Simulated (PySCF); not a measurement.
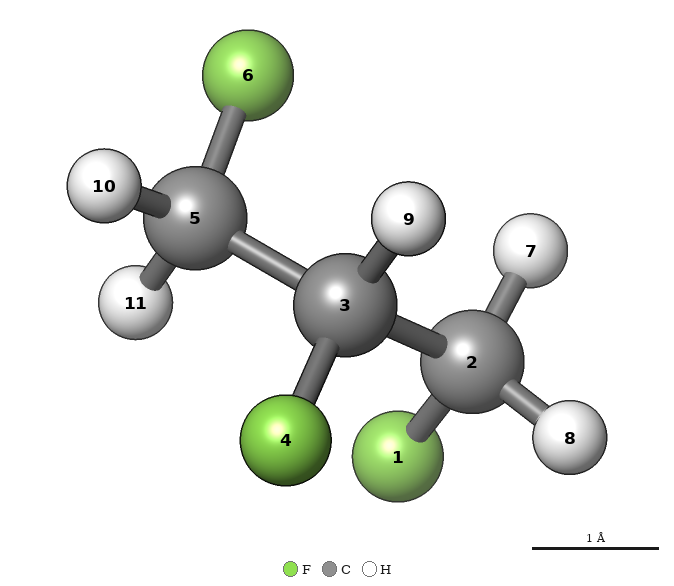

Computed geometry: PBE0-D3(BJ)/def2-SVP optimisation. No frequency run is at hand to confirm it as a minimum.

Estimate the angles F1–C2–C3, C2–C3–F4, C2–C3–C5, C2–C3–H9, C3–C2–H8, C3–C5–F6, C3–C5–H10, C3–C5–H11, F4–C3–H9, C5–C3–H9, F6–C5–H10, F6–C5–H11.

```json
{"angle": "F1–C2–C3", "degrees": "110.8"}
{"angle": "C2–C3–F4", "degrees": "110.2"}
{"angle": "C2–C3–C5", "degrees": "113.2"}
{"angle": "C2–C3–H9", "degrees": "108.0"}
{"angle": "C3–C2–H8", "degrees": "109.5"}
{"angle": "C3–C5–F6", "degrees": "109.0"}
{"angle": "C3–C5–H10", "degrees": "109.7"}
{"angle": "C3–C5–H11", "degrees": "109.4"}
{"angle": "F4–C3–H9", "degrees": "108.7"}
{"angle": "C5–C3–H9", "degrees": "109.5"}
{"angle": "F6–C5–H10", "degrees": "109.7"}
{"angle": "F6–C5–H11", "degrees": "109.6"}
```

Timing: the PBE0-D3(BJ)/def2-SVP geometry optimisation behind this (11 atoms in its input) needed 46 s on one thread (processor not recorded).
